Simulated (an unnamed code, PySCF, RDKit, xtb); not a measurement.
# ZrI3F: which of the isomers drawn lies lowest?, part 2 of 2

Which of a sample of isomers of ZrI3F is the most stable in the gas at 298.15 K, and what are its properties? The sample is small against all isomers, and the most stable one of this formula need not be in it. One structure proposed beforehand is put among the starts (marked given), to see whether the search confirms or beats it.

xtb, the unnamed code and PySCF; isolated molecules. The steps go on from the part before.

## Step 12: Free energies and the winner

Energies in kcal/mol from c893a; G adds the thermal terms to the CCSD(T)/def2-SVP + MP2/def2-TZVPP - MP2/def2-SVP energy. The columns left of the relaxed level are at the tight-binding geometries.

```tsv
label	SMILES	spin	HF/STO-3G	r2SCAN-D4/def2-SVP	PBE0-D4/def2-SVP	HF/def2-SVP	MP2/def2-SVP	CCSD(T)/def2-SVP + MP2/def2-TZVPP - MP2/def2-SVP	G	share at equilibrium	T1
c893a	[F][Zr]([I])([I])[I]	singlet	0.0	0.0	0.0	0.0	0.0	0.0	0.0	100.0 %	0.016
c149	[F][Zr]([I])([I])[I] ‡	triplet	95.5	72.8	58.3	45.2	70.1	64.4	62.3	< 0.1 %	0.015
```

‡ marks the bonded skeleton alone, with all bonds drawn single: no Lewis structure was assigned that passes a check against the bond lengths.

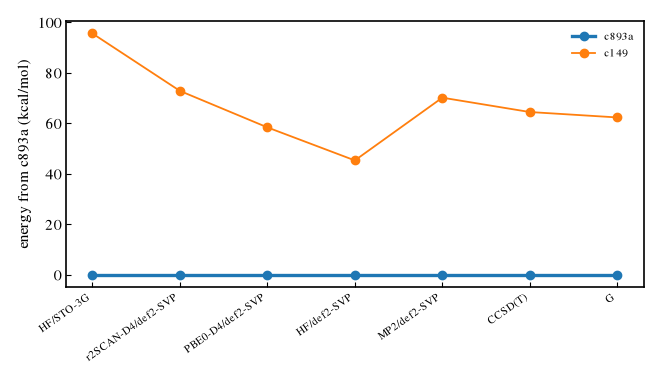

The finalists at each level, measured from c893a.

Lowest found: c893a, `[F][Zr]([I])([I])[I]`, a singlet. Bond lengths: F1–Zr5 1.877 Å, I2–Zr5 2.687 Å, I3–Zr5 2.687 Å, I4–Zr5 2.687 Å. Angles: F1–Zr5–I2 109.4°, F1–Zr5–I3 109.4°, F1–Zr5–I4 109.4°, I2–Zr5–I3 109.5°, I2–Zr5–I4 109.5°, I3–Zr5–I4 109.5°.

```xyz
5

F    -0.5754    0.0149    1.9434
I     2.0506   -1.6810   -0.1361
I    -2.0749   -0.8583   -1.3859
I     0.6859    2.4631   -0.6081
Zr   -0.0361   -0.0124    0.1455
```

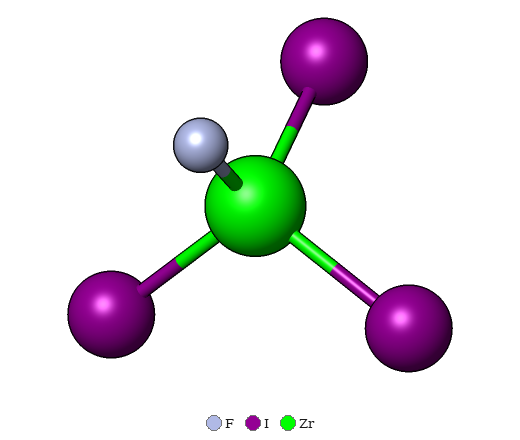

The lowest structure found, seen from a chosen angle (fluorine light blue, iodine purple, zirconium green).

## Step 13: Density, orbitals and dipole (PBE0/def2-TZVPD)

The input, input.yaml:

```yaml
crystal:
  periodic: [false, false, false]
  atoms:
    - symbol: F
      position_ang: [-0.575403, 0.014854, 1.943374]
    - symbol: I
      position_ang: [2.050556, -1.680986, -0.136060]
    - symbol: I
      position_ang: [-2.074943, -0.858280, -1.385933]
    - symbol: I
      position_ang: [0.685892, 2.463129, -0.608133]
    - symbol: Zr
      position_ang: [-0.036102, -0.012418, 0.145451]
basis:
  gaussian: {orbitals: def2-TZVPD}
magnetization: {spin_polarized: false}
hamiltonian: {xc: {name: PBE0}}
output: {forces: true, orbitals: {seedname: orbitals}}
```

Run with:

```console
dft run input.yaml --threads 2 --pin off --max-ram 5220MiB --events-out events.jsonl --progress --plain --runs-dir runs
```

Standard output, cut to the lines that bear on the results:

```text
Warning: RAYON_NUM_THREADS=2 ignored (pool sized by the plan → 2); use --threads N
Functional definition: PBE0
  name "PBE0"
[...]
1973 factors; their error is unknown
[...]
mean field -28308.13313079 eV, -1040.3047046149 hartree, gradient 2.5e-5 eV, S^2 0.000000; 0 other end points of the search recorded, 0 dependent functions left out
[...]
reference -28308.13317070 eV, -1040.3047060815 hartree; 48, 48 occupied and 209, 209 virtual orbitals, 1973 factors
Total energy: -28308.13317070 eV, -1040.3047060815 hartree
Atom 0 at    -0.575403     0.014854     1.943374 Å, force     0.011472    -0.000624    -0.038162 eV/Å
Atom 1 at     2.050556    -1.680986    -0.136060 Å, force     0.024592    -0.022156     0.007335 eV/Å
Atom 2 at    -2.074943    -0.858280    -1.385933 Å, force    -0.030602    -0.011148    -0.009414 eV/Å
Atom 3 at     0.685892     2.463129    -0.608133 Å, force     0.006339     0.033271     0.000982 eV/Å
Atom 4 at    -0.036102    -0.012418     0.145451 Å, force    -0.011801     0.000658     0.039258 eV/Å
Dipole moment:     0.027247    -0.001385    -0.090832 e Å
```

Wall time 11 s (2 threads of Intel Xeon 6975P-C (Granite Rapids), shared host); peak memory 1.2 GiB.

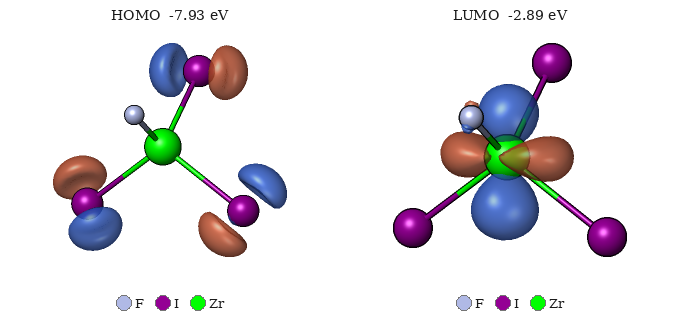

Frontier orbitals of this run, surfaces at ±0.2 Å^-3/2.

## Step 14: Electronic excitations (TD-CAM-B3LYP/def2-SVPD)

An in-house driver calls PySCF's response routines at TD-CAM-B3LYP/def2-SVPD; it has no typed input.

Standard output:

```text
coarse grid: 37584 points
cycle   1  E = -1035.8119036620  dE = -9.813e+01  |g| = 5.073e+00  |ddm| = 1.719e+01
cycle   2  E = -1032.3619066560  dE =  3.450e+00  |g| = 5.280e+00  |ddm| = 1.580e+01
cycle   3  E = -1038.1511469032  dE = -5.789e+00  |g| = 2.911e+00  |ddm| = 8.133e+00
cycle   4  E = -1039.9703660681  dE = -1.819e+00  |g| = 9.788e-01  |ddm| = 3.661e+00
cycle   5  E = -1039.8099159068  dE =  1.605e-01  |g| = 1.157e+00  |ddm| = 2.172e+00
cycle   6  E = -1040.1483907450  dE = -3.385e-01  |g| = 1.763e-01  |ddm| = 1.344e+00
cycle   7  E = -1040.1574113997  dE = -9.021e-03  |g| = 4.449e-02  |ddm| = 3.064e-01
cycle   8  E = -1040.1580584472  dE = -6.470e-04  |g| = 1.064e-02  |ddm| = 6.816e-02
cycle   9  E = -1040.1580975286  dE = -3.908e-05  |g| = 2.238e-03  |ddm| = 1.923e-02
cycle  10  E = -1040.1581012572  dE = -3.729e-06  |g| = 5.106e-04  |ddm| = 6.871e-03
final grid: 68144 points
cycle  11  E = -1040.1581318479  dE = -3.942e-07  |g| = 5.737e-04  |ddm| = 2.335e-03
cycle  12  E = -1040.1581317950  dE =  5.298e-08  |g| = 8.176e-04  |ddm| = 1.818e-03
cycle  13  E = -1040.1581319754  dE = -1.804e-07  |g| = 8.878e-05  |ddm| = 1.033e-03
cycle  14  E = -1040.1581319799  dE = -4.511e-09  |g| = 8.532e-05  |ddm| = 2.692e-04
cycle  15  E = -1040.1581319827  dE = -2.864e-09  |g| = 2.064e-05  |ddm| = 1.426e-04
cycle  16  E = -1040.1581319829  dE = -1.937e-10  |g| = 3.933e-06  |ddm| = 4.760e-05
converged SCF energy = -1040.1581319829

Static polarisability (au): isotropic 149.448, principal 113.603 167.369 167.373

Singlet excitations
state   eV       nm        f      main configurations
  1   4.1428    299.3   0.01670   H->L 0.63, H-1->L 0.11, H-2->L+1 0.11
  2   4.1429    299.3   0.01668   H->L+1 0.63, H-2->L 0.11, H-1->L+1 0.11
  3   4.1920    295.8   0.00000   H-1->L 0.46, H-2->L+1 0.46
  4   4.3618    284.3   0.04019   H-2->L 0.24, H-1->L+1 0.24, H-3->L 0.19
  5   4.3619    284.2   0.04019   H-2->L+1 0.24, H-1->L 0.24, H-3->L+1 0.19
  6   4.3797    283.1   0.00067   H-1->L+1 0.46, H-2->L 0.46
  7   4.8031    258.1   0.00791   H->L+2 0.19, H-3->L 0.18, H-3->L+1 0.14
  8   4.8032    258.1   0.00791   H->L+3 0.19, H-3->L+1 0.18, H-3->L 0.14

Triplet excitations (Tamm-Dancoff, eV): 3.7752 3.7753 4.0379
```

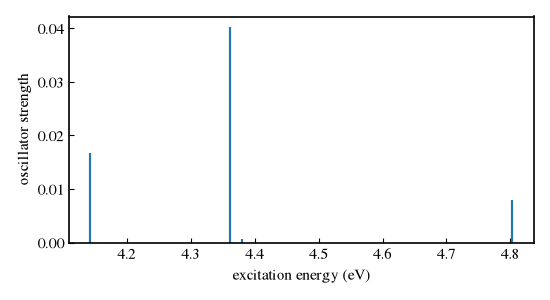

Vertical excitations as sticks.

The roots found:

```tsv
excited state	energy (eV)	strength
1	4.143	0.0167
2	4.143	0.0167
3	4.192	0.0000
4	4.362	0.0402
5	4.362	0.0402
6	4.380	0.0007
7	4.803	0.0079
8	4.803	0.0079
```

## Step 15: The cation at the same geometry (PBE0/def2-TZVPD)

Changes to input.yaml since step 13:

```diff
@@ -15,4 +15,4 @@
   gaussian: {orbitals: def2-TZVPD}
-magnetization: {spin_polarized: false}
-hamiltonian: {xc: {name: PBE0}}
-output: {forces: true, orbitals: {seedname: orbitals}}
+total_charge: 1
+magnetization: {spin_polarized: true, initial_magnetization: 1}
+hamiltonian: {xc: pbe0}
```

Run with:

```console
dft run input.yaml --threads 2 --pin off --max-ram 5220MiB --events-out events.jsonl --progress --plain --runs-dir runs
```

Standard output:

```text
Warning: RAYON_NUM_THREADS=2 ignored (pool sized by the plan → 2); use --threads N
[... 2 set-up lines as earlier in the session ...]
  parameter a = 0.25
  parameter kappa = 0.804
  parameter beta = 0.06672455060314922
  exchange = (1 - a)*pbe_x(kappa = kappa, mu = beta*pi^2/3) + a*exact_x
  correlation = pbe_c(beta = beta)
1973 factors; their error is unknown
mean field evaluation 1: about -28290.4177 eV, gradient 4.8e1 eV
mean field evaluation 2: about -28200.7756 eV, gradient 1.5e2 eV
mean field evaluation 4: about -28295.0056 eV, gradient 2.5e1 eV
mean field evaluation 8: about -28297.8895 eV, gradient 1.1e-1 eV
mean field evaluation 16: about -28298.6168 eV, gradient 1.8e-3 eV
mean field evaluation 32: about -28298.6168 eV, gradient 8.7e-6 eV
mean field -28298.61679625 eV, -1039.9549857708 hartree, gradient 8.7e-6 eV, S^2 0.772799; 8 other end points of the search recorded, 0 dependent functions left out
reference -28298.61683623 eV, -1039.9549872400 hartree; 48, 47 occupied and 209, 210 virtual orbitals, 1973 factors
Total energy: -28298.61683623 eV, -1039.9549872400 hartree
```

It took 41 s on 2 threads of Intel Xeon 6975P-C (Granite Rapids), shared host; peak memory 1.6 GiB.

Difference from the parent: 9.52 eV.

## Step 16: The anion at the same geometry (PBE0/def2-TZVPD)

Changes to input.yaml since step 15:

```diff
@@ -14,5 +14,11 @@
 basis:
-  gaussian: {orbitals: def2-TZVPD}
-total_charge: 1
-magnetization: {spin_polarized: true, initial_magnetization: 1}
-hamiltonian: {xc: pbe0}
+  gaussian:
+    orbitals: def2-TZVPD
+total_charge: -1
+magnetization:
+  spin_polarized: true
+  initial_magnetization: 1
+hamiltonian:
+  xc: {name: PBE0}
+scf:
+  lower_state_search: off
```

Run with:

```console
dft run input.yaml --threads 2 --pin off --max-ram 5220MiB --events-out events.jsonl --progress --plain --runs-dir runs
```

Standard output, cut to the lines that bear on the results:

```text
Warning: RAYON_NUM_THREADS=2 ignored (pool sized by the plan → 2); use --threads N
[... 2 set-up lines as earlier in the session ...]
[...]
1973 factors; their error is unknown
[...]
mean field -28309.66718245 eV, -1040.3610799734 hartree, gradient 1.7e-6 eV, S^2 0.753639; 0 other end points of the search recorded, 0 dependent functions left out
reference -28309.66724098 eV, -1040.3610821244 hartree; 49, 48 occupied and 208, 209 virtual orbitals, 1973 factors
Total energy: -28309.66724098 eV, -1040.3610821244 hartree
Checks for a lower state left out: stability, starts, cluster_reference, orbital_swaps, neighbouring_geometries, increment
```

Wall time 23 s (2 threads of Intel Xeon 6975P-C (Granite Rapids), shared host); peak memory 1.5 GiB.

Parent less the species with the added electron: 1.53 eV.

## Step 17: The triplet at the same geometry (PBE0/def2-TZVPD)

Changes to input.yaml since step 16:

```diff
@@ -14,11 +14,4 @@
 basis:
-  gaussian:
-    orbitals: def2-TZVPD
-total_charge: -1
-magnetization:
-  spin_polarized: true
-  initial_magnetization: 1
-hamiltonian:
-  xc: {name: PBE0}
-scf:
-  lower_state_search: off
+  gaussian: {orbitals: def2-TZVPD}
+hamiltonian: {xc: {name: PBE0}}
+magnetization: {spin_polarized: true, initial_magnetization: 2}
```

Run with:

```console
dft run input.yaml --threads 2 --pin off --max-ram 5220MiB --events-out events.jsonl --progress --plain --runs-dir runs
```

Standard output, cut to the lines that bear on the results:

```text
Warning: RAYON_NUM_THREADS=2 ignored (pool sized by the plan → 2); use --threads N
[... 2 set-up lines as earlier in the session ...]
[...]
1973 factors; their error is unknown
[...]
mean field -28304.60939557 eV, -1040.1752097338 hartree, gradient 8.9e-6 eV, S^2 2.007702; 18 other end points of the search recorded, 0 dependent functions left out
reference -28304.60944679 eV, -1040.1752116161 hartree; 49, 47 occupied and 208, 210 virtual orbitals, 1973 factors
Total energy: -28304.60944679 eV, -1040.1752116161 hartree
```

Run time: 4.9 min. Hardware: 2 threads of Intel Xeon 6975P-C (Granite Rapids), shared host; peak memory 2.2 GiB.

It lies 3.52 eV above the singlet.

## Step 18: What came out

What follows sums up all 2 parts.

```
                                           quantity                                                                  value
                             lowest structure found                                          [F][Zr]([I])([I])[I], singlet
                                      next finalist             [F][Zr]([I])([I])[I] ‡, triplet, 62.3 kcal/mol higher in G
          share at equilibrium, among the finalists                                                                100.0 %
                                             funnel  8 starts, 3 minima at GFN2-xTB, 3 screening runs, 3 relaxed, 2 ranked
                    dipole moment (PBE0/def2-TZVPD)                                                                 0.46 D
                      HOMO energy (PBE0/def2-TZVPD)                                                               -7.93 eV
                      LUMO energy (PBE0/def2-TZVPD)                                                               -2.89 eV
                    HOMO–LUMO gap (PBE0/def2-TZVPD)                                                                5.04 eV
         lowest excitation (TD-CAM-B3LYP/def2-SVPD)                                                    4.14 eV (f = 0.017)
lowest triplet excitation, same level, Tamm-Dancoff                                                                3.78 eV
                         vertical ionisation energy                                                                9.52 eV
                         vertical electron affinity                                                                1.53 eV
                      vertical triplet less singlet                                                               +3.52 eV
```

In words: The lowest structure found is `[F][Zr]([I])([I])[I]`. The margin of 62.3 kcal/mol over the next finalist is beyond the usual error of the last level; it says nothing of structures that weren't ranked. HF/STO-3G, r2SCAN-D4/def2-SVP, PBE0-D4/def2-SVP, HF/def2-SVP and MP2/def2-SVP already put its bonding pattern lowest among the structures in one piece. Spin-orbit coupling, which matters for elements this heavy, is left out. The structure proposed beforehand is the winner. Lowest found is not proven lowest: the search is finite, and each finalist counts with one conformer. Only 1 drawn pattern was tried, so whole families of isomers are missing, and the result ranks this sample alone.

‡ marks the bonded skeleton alone, with all bonds drawn single: no Lewis structure was assigned that passes a check against the bond lengths.
